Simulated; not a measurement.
## Molecular dynamics of WH₈O₂ (part 1 of 5)

WH₈O₂, computed with RKS PBE/def2-SVP.

It belongs to a series of runs on one base structure; here: dynamics from the highest image of the converged band. Figures and captions count atoms from 1; the log counts them from 0 in places.

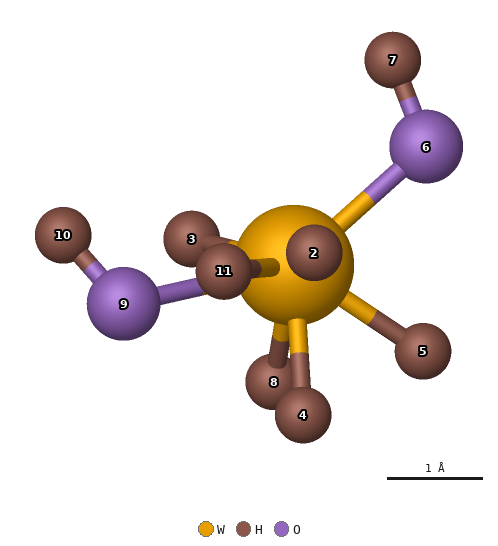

**Figure 1.** The structure as given in the input (ball-and-stick view, seen at a tilt; atoms are numbered from 1 in the order of the input). Sticks mark near contacts. Bond lengths as drawn: H–O 0.98 to 0.99 Å, H–W 1.67 to 1.98 Å and O–W 1.92 to 2.16 Å.

Input
```yaml
crystal:
  periodic: [false, false, false]
  atoms:
    - { symbol: W, position_ang: [0.309045, -0.106048, 0.233235] }
    - { symbol: H, position_ang: [-0.139325, 0.349544, 2.077614] }
    - { symbol: H, position_ang: [1.59898, -0.258867, -0.904752] }
    - { symbol: H, position_ang: [-0.594433, 1.310487, 0.134181] }
    - { symbol: H, position_ang: [-1.25718, -0.142047, -0.357258] }
    - { symbol: O, position_ang: [-0.281057, -1.929925, 0.401166] }
    - { symbol: H, position_ang: [0.46001, -2.52011, 0.675208] }
    - { symbol: H, position_ang: [0.117054, 0.598025, -1.294682] }
    - { symbol: O, position_ang: [1.517102, 1.480626, 1.0558] }
    - { symbol: H, position_ang: [2.433504, 1.158696, 1.185372] }
    - { symbol: H, position_ang: [0.624398, 0.938718, 1.884815] }
basis:
  gaussian: { orbitals: def2-SVP }
hamiltonian:
  xc: pbe
md:
  timestep: 0.5
  n_steps: 200
  ensemble: nve
  temperature: 100.0
  initial_velocities: maxwell_boltzmann
  seed: 3967
```

Machine: 2 threads of Arm Neoverse V2, 24 GiB of memory available, shared host.

Run as:
```bash
dft run input.yaml --threads 2 --pin off --max-ram 3072MiB --backend cpu --events-out ev --progress --plain --runs-dir out
```

Log
```
Engine: dft, aarch64-unknown-linux-gnu
Functional definition: PBE
  parameter kappa = 0.804
  parameter beta = 0.06672455060314922
  exchange = pbe_x(kappa = kappa, mu = beta*pi^2/3)
  correlation = pbe_c(beta = beta)
1057 factors; their error is unknown
mean field evaluation 1: about -6031.6237 eV, gradient 7.2e1 eV
mean field evaluation 2: about -5924.3397 eV, gradient 2.2e2 eV
mean field evaluation 4: about -6039.4948 eV, gradient 2.7e1 eV
mean field evaluation 8: about -6041.3463 eV, gradient 5.9e-1 eV
mean field evaluation 16: about -6041.3009 eV, gradient 9.3e-4 eV
mean field -6041.30092489 eV, -222.0137140490 hartree, gradient 3.5e-5 eV, S^2 0.000000; 0 other end points of the search recorded, 0 dependent functions left out
the calculation of the forces begins
reference -6041.30099150 eV, -222.0137164966 hartree; 19, 19 occupied and 81, 81 virtual orbitals, 1057 factors
md step     0: t =     0.00 fs  T =   100.0 K  F+E_penalty+E_count = -6041.30092489 eV  E_kin = 0.116334 eV  conserved = -6041.18459090 eV  (31 SCF iters)
these checks for a lower state are left out or cut short: starts, cluster_reference, orbital_swaps, neighbouring_geometries, increment
1057 factors; their error is unknown
mean field -6041.30024787 eV, -222.0136891688 hartree, gradient 1.3e-5 eV, S^2 0.000000; 0 other end points of the search recorded, 0 dependent functions left out
the calculation of the forces begins
reference -6041.30031448 eV, -222.0136916165 hartree; 19, 19 occupied and 81, 81 virtual orbitals, 1057 factors
md step     1: t =     0.50 fs  T =    99.4 K  F+E_penalty+E_count = -6041.30024787 eV  E_kin = 0.115659 eV  conserved = -6041.18458909 eV  (35 SCF iters)
[... from here on the SCF iterations and repeated set-up lines of each step are left out, up to the last step ...]
md step     2: t =     1.00 fs  T =    97.8 K  F+E_penalty+E_count = -6041.29835550 eV  E_kin = 0.113779 eV  conserved = -6041.18457700 eV  (35 SCF iters)
md step     3: t =     1.50 fs  T =    95.3 K  F+E_penalty+E_count = -6041.29545414 eV  E_kin = 0.110897 eV  conserved = -6041.18455695 eV  (34 SCF iters)
md step     4: t =     2.00 fs  T =    92.3 K  F+E_penalty+E_count = -6041.29187600 eV  E_kin = 0.107343 eV  conserved = -6041.18453266 eV  (35 SCF iters)
md step     5: t =     2.50 fs  T =    89.0 K  F+E_penalty+E_count = -6041.28801799 eV  E_kin = 0.103509 eV  conserved = -6041.18450862 eV  (35 SCF iters)
md step     6: t =     3.00 fs  T =    85.8 K  F+E_penalty+E_count = -6041.28427378 eV  E_kin = 0.099786 eV  conserved = -6041.18448788 eV  (35 SCF iters)
md step     7: t =     3.50 fs  T =    83.0 K  F+E_penalty+E_count = -6041.28098159 eV  E_kin = 0.096509 eV  conserved = -6041.18447217 eV  (34 SCF iters)
md step     8: t =     4.00 fs  T =    80.7 K  F+E_penalty+E_count = -6041.27839666 eV  E_kin = 0.093935 eV  conserved = -6041.18446132 eV  (35 SCF iters)
md step     9: t =     4.50 fs  T =    79.3 K  F+E_penalty+E_count = -6041.27669339 eV  E_kin = 0.092240 eV  conserved = -6041.18445380 eV  (35 SCF iters)
md step    10: t =     5.00 fs  T =    78.7 K  F+E_penalty+E_count = -6041.27599061 eV  E_kin = 0.091544 eV  conserved = -6041.18444695 eV  (35 SCF iters)
md step    11: t =     5.50 fs  T =    79.0 K  F+E_penalty+E_count = -6041.27639068 eV  E_kin = 0.091952 eV  conserved = -6041.18443886 eV  (35 SCF iters)
md step    12: t =     6.00 fs  T =    80.4 K  F+E_penalty+E_count = -6041.27801480 eV  E_kin = 0.093587 eV  conserved = -6041.18442806 eV  (35 SCF iters)
md step    13: t =     6.50 fs  T =    83.0 K  F+E_penalty+E_count = -6041.28102605 eV  E_kin = 0.096612 eV  conserved = -6041.18441422 eV  (35 SCF iters)
md step    14: t =     7.00 fs  T =    87.0 K  F+E_penalty+E_count = -6041.28563396 eV  E_kin = 0.101235 eV  conserved = -6041.18439852 eV  (35 SCF iters)
md step    15: t =     7.50 fs  T =    92.6 K  F+E_penalty+E_count = -6041.29208295 eV  E_kin = 0.107700 eV  conserved = -6041.18438278 eV  (35 SCF iters)
md step    16: t =     8.00 fs  T =    99.9 K  F+E_penalty+E_count = -6041.30063483 eV  E_kin = 0.116267 eV  conserved = -6041.18436784 eV  (35 SCF iters)
md step    17: t =     8.50 fs  T =   109.3 K  F+E_penalty+E_count = -6041.31155703 eV  E_kin = 0.127202 eV  conserved = -6041.18435503 eV  (33 SCF iters)
md step    18: t =     9.00 fs  T =   121.0 K  F+E_penalty+E_count = -6041.32510865 eV  E_kin = 0.140761 eV  conserved = -6041.18434734 eV  (34 SCF iters)
md step    19: t =     9.50 fs  T =   135.1 K  F+E_penalty+E_count = -6041.34150548 eV  E_kin = 0.157154 eV  conserved = -6041.18435165 eV  (34 SCF iters)
md step    20: t =    10.00 fs  T =   151.7 K  F+E_penalty+E_count = -6041.36083031 eV  E_kin = 0.176450 eV  conserved = -6041.18438065 eV  (34 SCF iters)
md step    21: t =    10.50 fs  T =   170.6 K  F+E_penalty+E_count = -6041.38286227 eV  E_kin = 0.198409 eV  conserved = -6041.18445290 eV  (34 SCF iters)
md step    22: t =    11.00 fs  T =   191.0 K  F+E_penalty+E_count = -6041.40683092 eV  E_kin = 0.222244 eV  conserved = -6041.18458705 eV  (35 SCF iters)
md step    23: t =    11.50 fs  T =   211.8 K  F+E_penalty+E_count = -6041.43118019 eV  E_kin = 0.246390 eV  conserved = -6041.18479040 eV  (34 SCF iters)
md step    24: t =    12.00 fs  T =   230.8 K  F+E_penalty+E_count = -6041.45353559 eV  E_kin = 0.268504 eV  conserved = -6041.18503184 eV  (34 SCF iters)
md step    25: t =    12.50 fs  T =   245.8 K  F+E_penalty+E_count = -6041.47122206 eV  E_kin = 0.286003 eV  conserved = -6041.18521895 eV  (33 SCF iters)
md step    26: t =    13.00 fs  T =   255.7 K  F+E_penalty+E_count = -6041.48264249 eV  E_kin = 0.297440 eV  conserved = -6041.18520276 eV  (33 SCF iters)
md step    27: t =    13.50 fs  T =   261.7 K  F+E_penalty+E_count = -6041.48934402 eV  E_kin = 0.304482 eV  conserved = -6041.18486231 eV  (34 SCF iters)
md step    28: t =    14.00 fs  T =   269.2 K  F+E_penalty+E_count = -6041.49746072 eV  E_kin = 0.313189 eV  conserved = -6041.18427178 eV  (33 SCF iters)
md step    29: t =    14.50 fs  T =   285.8 K  F+E_penalty+E_count = -6041.51625232 eV  E_kin = 0.332462 eV  conserved = -6041.18379003 eV  (33 SCF iters)
md step    30: t =    15.00 fs  T =   317.1 K  F+E_penalty+E_count = -6041.55277205 eV  E_kin = 0.368923 eV  conserved = -6041.18384937 eV  (33 SCF iters)
md step    31: t =    15.50 fs  T =   362.2 K  F+E_penalty+E_count = -6041.60584917 eV  E_kin = 0.421310 eV  conserved = -6041.18453870 eV  (32 SCF iters)
md step    32: t =    16.00 fs  T =   412.3 K  F+E_penalty+E_count = -6041.66506220 eV  E_kin = 0.479590 eV  conserved = -6041.18547261 eV  (32 SCF iters)
md step    33: t =    16.50 fs  T =   455.8 K  F+E_penalty+E_count = -6041.71636336 eV  E_kin = 0.530228 eV  conserved = -6041.18613567 eV  (34 SCF iters)
md step    34: t =    17.00 fs  T =   484.3 K  F+E_penalty+E_count = -6041.74962805 eV  E_kin = 0.563356 eV  conserved = -6041.18627166 eV  (33 SCF iters)
md step    35: t =    17.50 fs  T =   495.7 K  F+E_penalty+E_count = -6041.76263636 eV  E_kin = 0.576693 eV  conserved = -6041.18594337 eV  (33 SCF iters)
md step    36: t =    18.00 fs  T =   494.3 K  F+E_penalty+E_count = -6041.76037069 eV  E_kin = 0.575005 eV  conserved = -6041.18536615 eV  (33 SCF iters)
md step    37: t =    18.50 fs  T =   487.5 K  F+E_penalty+E_count = -6041.75186337 eV  E_kin = 0.567113 eV  conserved = -6041.18475058 eV  (32 SCF iters)
md step    38: t =    19.00 fs  T =   483.7 K  F+E_penalty+E_count = -6041.74692248 eV  E_kin = 0.562679 eV  conserved = -6041.18424365 eV  (33 SCF iters)
md step    39: t =    19.50 fs  T =   489.8 K  F+E_penalty+E_count = -6041.75372968 eV  E_kin = 0.569793 eV  conserved = -6041.18393627 eV  (32 SCF iters)
md step    40: t =    20.00 fs  T =   510.1 K  F+E_penalty+E_count = -6041.77729695 eV  E_kin = 0.593409 eV  conserved = -6041.18388840 eV  (32 SCF iters)
md step    41: t =    20.50 fs  T =   545.3 K  F+E_penalty+E_count = -6041.81845662 eV  E_kin = 0.634314 eV  conserved = -6041.18414281 eV  (31 SCF iters)
md step    42: t =    21.00 fs  T =   591.8 K  F+E_penalty+E_count = -6041.87320945 eV  E_kin = 0.688497 eV  conserved = -6041.18471232 eV  (31 SCF iters)
md step    43: t =    21.50 fs  T =   642.2 K  F+E_penalty+E_count = -6041.93265094 eV  E_kin = 0.747120 eV  conserved = -6041.18553087 eV  (30 SCF iters)
md step    44: t =    22.00 fs  T =   685.8 K  F+E_penalty+E_count = -6041.98422213 eV  E_kin = 0.797847 eV  conserved = -6041.18637471 eV  (31 SCF iters)
md step    45: t =    22.50 fs  T =   712.2 K  F+E_penalty+E_count = -6042.01538466 eV  E_kin = 0.828565 eV  conserved = -6041.18681921 eV  (31 SCF iters)
md step    46: t =    23.00 fs  T =   716.6 K  F+E_penalty+E_count = -6042.02009281 eV  E_kin = 0.833699 eV  conserved = -6041.18639384 eV  (32 SCF iters)
md step    47: t =    23.50 fs  T =   705.1 K  F+E_penalty+E_count = -6042.00537838 eV  E_kin = 0.820313 eV  conserved = -6041.18506562 eV  (32 SCF iters)
md step    48: t =    24.00 fs  T =   694.0 K  F+E_penalty+E_count = -6041.99105830 eV  E_kin = 0.807384 eV  conserved = -6041.18367473 eV  (32 SCF iters)
md step    49: t =    24.50 fs  T =   699.5 K  F+E_penalty+E_count = -6041.99723340 eV  E_kin = 0.813809 eV  conserved = -6041.18342487 eV  (31 SCF iters)
md step    50: t =    25.00 fs  T =   724.5 K  F+E_penalty+E_count = -6042.02745654 eV  E_kin = 0.842888 eV  conserved = -6041.18456826 eV  (31 SCF iters)
md step    51: t =    25.50 fs  T =   755.8 K  F+E_penalty+E_count = -6042.06529329 eV  E_kin = 0.879202 eV  conserved = -6041.18609175 eV  (32 SCF iters)
md step    52: t =    26.00 fs  T =   774.9 K  F+E_penalty+E_count = -6042.08837276 eV  E_kin = 0.901470 eV  conserved = -6041.18690307 eV  (32 SCF iters)
md step    53: t =    26.50 fs  T =   771.5 K  F+E_penalty+E_count = -6042.08420528 eV  E_kin = 0.897460 eV  conserved = -6041.18674546 eV  (31 SCF iters)
md step    54: t =    27.00 fs  T =   746.7 K  F+E_penalty+E_count = -6042.05466949 eV  E_kin = 0.868671 eV  conserved = -6041.18599839 eV  (31 SCF iters)
md step    55: t =    27.50 fs  T =   709.9 K  F+E_penalty+E_count = -6042.01097662 eV  E_kin = 0.825848 eV  conserved = -6041.18512897 eV  (30 SCF iters)
md step    56: t =    28.00 fs  T =   672.4 K  F+E_penalty+E_count = -6041.96669368 eV  E_kin = 0.782267 eV  conserved = -6041.18442715 eV  (31 SCF iters)
md step    57: t =    28.50 fs  T =   643.9 K  F+E_penalty+E_count = -6041.93305227 eV  E_kin = 0.749043 eV  conserved = -6041.18400907 eV  (31 SCF iters)
md step    58: t =    29.00 fs  T =   630.0 K  F+E_penalty+E_count = -6041.91685220 eV  E_kin = 0.732950 eV  conserved = -6041.18390228 eV  (31 SCF iters)
md step    59: t =    29.50 fs  T =   632.4 K  F+E_penalty+E_count = -6041.91983554 eV  E_kin = 0.735725 eV  conserved = -6041.18411024 eV  (32 SCF iters)
md step    60: t =    30.00 fs  T =   648.1 K  F+E_penalty+E_count = -6041.93858595 eV  E_kin = 0.753956 eV  conserved = -6041.18462986 eV  (32 SCF iters)
md step    61: t =    30.50 fs  T =   669.9 K  F+E_penalty+E_count = -6041.96470482 eV  E_kin = 0.779289 eV  conserved = -6041.18541593 eV  (31 SCF iters)
md step    62: t =    31.00 fs  T =   687.2 K  F+E_penalty+E_count = -6041.98580028 eV  E_kin = 0.799501 eV  conserved = -6041.18629945 eV  (31 SCF iters)
md step    63: t =    31.50 fs  T =   689.0 K  F+E_penalty+E_count = -6041.98846326 eV  E_kin = 0.801558 eV  conserved = -6041.18690520 eV  (31 SCF iters)
md step    64: t =    32.00 fs  T =   668.3 K  F+E_penalty+E_count = -6041.96422376 eV  E_kin = 0.777508 eV  conserved = -6041.18671552 eV  (31 SCF iters)
md step    65: t =    32.50 fs  T =   628.9 K  F+E_penalty+E_count = -6041.91707212 eV  E_kin = 0.731591 eV  conserved = -6041.18548139 eV  (30 SCF iters)
md step    66: t =    33.00 fs  T =   586.6 K  F+E_penalty+E_count = -6041.86626918 eV  E_kin = 0.682456 eV  conserved = -6041.18381322 eV  (31 SCF iters)
md step    67: t =    33.50 fs  T =   561.8 K  F+E_penalty+E_count = -6041.83663061 eV  E_kin = 0.653595 eV  conserved = -6041.18303587 eV  (31 SCF iters)
md step    68: t =    34.00 fs  T =   563.6 K  F+E_penalty+E_count = -6041.83948673 eV  E_kin = 0.655632 eV  conserved = -6041.18385428 eV  (32 SCF iters)
md step    69: t =    34.50 fs  T =   582.3 K  F+E_penalty+E_count = -6041.86285852 eV  E_kin = 0.677379 eV  conserved = -6041.18547926 eV  (32 SCF iters)
md step    70: t =    35.00 fs  T =   598.1 K  F+E_penalty+E_count = -6041.88242560 eV  E_kin = 0.695825 eV  conserved = -6041.18660107 eV  (32 SCF iters)
md step    71: t =    35.50 fs  T =   596.3 K  F+E_penalty+E_count = -6041.88040863 eV  E_kin = 0.693728 eV  conserved = -6041.18668077 eV  (32 SCF iters)
md step    72: t =    36.00 fs  T =   574.5 K  F+E_penalty+E_count = -6041.85431468 eV  E_kin = 0.668300 eV  conserved = -6041.18601490 eV  (33 SCF iters)
md step    73: t =    36.50 fs  T =   540.1 K  F+E_penalty+E_count = -6041.81342183 eV  E_kin = 0.628296 eV  conserved = -6041.18512612 eV  (32 SCF iters)
md step    74: t =    37.00 fs  T =   504.4 K  F+E_penalty+E_count = -6041.77114462 eV  E_kin = 0.586773 eV  conserved = -6041.18437205 eV  (32 SCF iters)
md step    75: t =    37.50 fs  T =   477.4 K  F+E_penalty+E_count = -6041.73931408 eV  E_kin = 0.555411 eV  conserved = -6041.18390263 eV  (33 SCF iters)
md step    76: t =    38.00 fs  T =   465.7 K  F+E_penalty+E_count = -6041.72548329 eV  E_kin = 0.541729 eV  conserved = -6041.18375428 eV  (33 SCF iters)
md step    77: t =    38.50 fs  T =   471.2 K  F+E_penalty+E_count = -6041.73208557 eV  E_kin = 0.548152 eV  conserved = -6041.18393342 eV  (32 SCF iters)
md step    78: t =    39.00 fs  T =   491.5 K  F+E_penalty+E_count = -6041.75624961 eV  E_kin = 0.571808 eV  conserved = -6041.18444114 eV  (32 SCF iters)
md step    79: t =    39.50 fs  T =   519.8 K  F+E_penalty+E_count = -6041.78989916 eV  E_kin = 0.604663 eV  conserved = -6041.18523588 eV  (33 SCF iters)
md step    80: t =    40.00 fs  T =   545.5 K  F+E_penalty+E_count = -6041.82069724 eV  E_kin = 0.634553 eV  conserved = -6041.18614434 eV  (32 SCF iters)
md step    81: t =    40.50 fs  T =   557.3 K  F+E_penalty+E_count = -6041.83510561 eV  E_kin = 0.648331 eV  conserved = -6041.18677499 eV  (33 SCF iters)
md step    82: t =    41.00 fs  T =   548.4 K  F+E_penalty+E_count = -6041.82458428 eV  E_kin = 0.637990 eV  conserved = -6041.18659452 eV  (31 SCF iters)
md step    83: t =    41.50 fs  T =   522.6 K  F+E_penalty+E_count = -6041.79329729 eV  E_kin = 0.607928 eV  conserved = -6041.18536944 eV  (31 SCF iters)
md step    84: t =    42.00 fs  T =   495.8 K  F+E_penalty+E_count = -6041.76060211 eV  E_kin = 0.576838 eV  conserved = -6041.18376413 eV  (31 SCF iters)
md step    85: t =    42.50 fs  T =   487.7 K  F+E_penalty+E_count = -6041.75050959 eV  E_kin = 0.567392 eV  conserved = -6041.18311735 eV  (33 SCF iters)
md step    86: t =    43.00 fs  T =   505.8 K  F+E_penalty+E_count = -6041.77245511 eV  E_kin = 0.588413 eV  conserved = -6041.18404217 eV  (32 SCF iters)
md step    87: t =    43.50 fs  T =   539.1 K  F+E_penalty+E_count = -6041.81277763 eV  E_kin = 0.627124 eV  conserved = -6041.18565329 eV  (31 SCF iters)
md step    88: t =    44.00 fs  T =   567.7 K  F+E_penalty+E_count = -6041.84710012 eV  E_kin = 0.660430 eV  conserved = -6041.18667008 eV  (33 SCF iters)
md step    89: t =    44.50 fs  T =   577.9 K  F+E_penalty+E_count = -6041.85894522 eV  E_kin = 0.672286 eV  conserved = -6041.18665901 eV  (33 SCF iters)
md step    90: t =    45.00 fs  T =   568.3 K  F+E_penalty+E_count = -6041.84705248 eV  E_kin = 0.661070 eV  conserved = -6041.18598239 eV  (32 SCF iters)
md step    91: t =    45.50 fs  T =   546.5 K  F+E_penalty+E_count = -6041.82087520 eV  E_kin = 0.635721 eV  conserved = -6041.18515431 eV  (33 SCF iters)
md step    92: t =    46.00 fs  T =   523.1 K  F+E_penalty+E_count = -6041.79300086 eV  E_kin = 0.608516 eV  conserved = -6041.18448446 eV  (33 SCF iters)
md step    93: t =    46.50 fs  T =   507.2 K  F+E_penalty+E_count = -6041.77410191 eV  E_kin = 0.590025 eV  conserved = -6041.18407733 eV  (33 SCF iters)
md step    94: t =    47.00 fs  T =   504.6 K  F+E_penalty+E_count = -6041.77091122 eV  E_kin = 0.586964 eV  conserved = -6041.18394718 eV  (33 SCF iters)
md step    95: t =    47.50 fs  T =   517.2 K  F+E_penalty+E_count = -6041.78572285 eV  E_kin = 0.601625 eV  conserved = -6041.18409805 eV  (33 SCF iters)
md step    96: t =    48.00 fs  T =   543.0 K  F+E_penalty+E_count = -6041.81624201 eV  E_kin = 0.631705 eV  conserved = -6041.18453733 eV  (31 SCF iters)
md step    97: t =    48.50 fs  T =   576.2 K  F+E_penalty+E_count = -6041.85556891 eV  E_kin = 0.670337 eV  conserved = -6041.18523148 eV  (32 SCF iters)
md step    98: t =    49.00 fs  T =   607.7 K  F+E_penalty+E_count = -6041.89295812 eV  E_kin = 0.706931 eV  conserved = -6041.18602685 eV  (30 SCF iters)
md step    99: t =    49.50 fs  T =   627.4 K  F+E_penalty+E_count = -6041.91648859 eV  E_kin = 0.729905 eV  conserved = -6041.18658393 eV  (31 SCF iters)
md step   100: t =    50.00 fs  T =   629.2 K  F+E_penalty+E_count = -6041.91840622 eV  E_kin = 0.731953 eV  conserved = -6041.18645332 eV  (31 SCF iters)
md step   101: t =    50.50 fs  T =   615.6 K  F+E_penalty+E_count = -6041.90162824 eV  E_kin = 0.716189 eV  conserved = -6041.18543902 eV  (31 SCF iters)
md step   102: t =    51.00 fs  T =   599.9 K  F+E_penalty+E_count = -6041.88192105 eV  E_kin = 0.697851 eV  conserved = -6041.18407049 eV  (32 SCF iters)
md step   103: t =    51.50 fs  T =   598.4 K  F+E_penalty+E_count = -6041.87955724 eV  E_kin = 0.696117 eV  conserved = -6041.18344031 eV  (32 SCF iters)
md step   104: t =    52.00 fs  T =   618.5 K  F+E_penalty+E_count = -6041.90363288 eV  E_kin = 0.719512 eV  conserved = -6041.18412076 eV  (32 SCF iters)
md step   105: t =    52.50 fs  T =   652.1 K  F+E_penalty+E_count = -6041.94410512 eV  E_kin = 0.758624 eV  conserved = -6041.18548081 eV  (32 SCF iters)
md step   106: t =    53.00 fs  T =   682.6 K  F+E_penalty+E_count = -6041.98060556 eV  E_kin = 0.794149 eV  conserved = -6041.18645637 eV  (32 SCF iters)
md step   107: t =    53.50 fs  T =   697.3 K  F+E_penalty+E_count = -6041.99778155 eV  E_kin = 0.811192 eV  conserved = -6041.18658996 eV  (33 SCF iters)
md step   108: t =    54.00 fs  T =   693.3 K  F+E_penalty+E_count = -6041.99265081 eV  E_kin = 0.806545 eV  conserved = -6041.18610582 eV  (33 SCF iters)
md step   109: t =    54.50 fs  T =   676.1 K  F+E_penalty+E_count = -6041.97199329 eV  E_kin = 0.786574 eV  conserved = -6041.18541910 eV  (33 SCF iters)
md step   110: t =    55.00 fs  T =   654.6 K  F+E_penalty+E_count = -6041.94631795 eV  E_kin = 0.761510 eV  conserved = -6041.18480839 eV  (33 SCF iters)
md step   111: t =    55.50 fs  T =   637.0 K  F+E_penalty+E_count = -6041.92539926 eV  E_kin = 0.741014 eV  conserved = -6041.18438515 eV  (32 SCF iters)
md step   112: t =    56.00 fs  T =   629.3 K  F+E_penalty+E_count = -6041.91622201 eV  E_kin = 0.732041 eV  conserved = -6041.18418074 eV  (32 SCF iters)
```

The PBE/def2-SVP dynamics run behind this (11 atoms in its input) took 5.6 min of wall time on 2 threads of Arm Neoverse V2. The machine was shared, so the time is rough. The program was a development build.
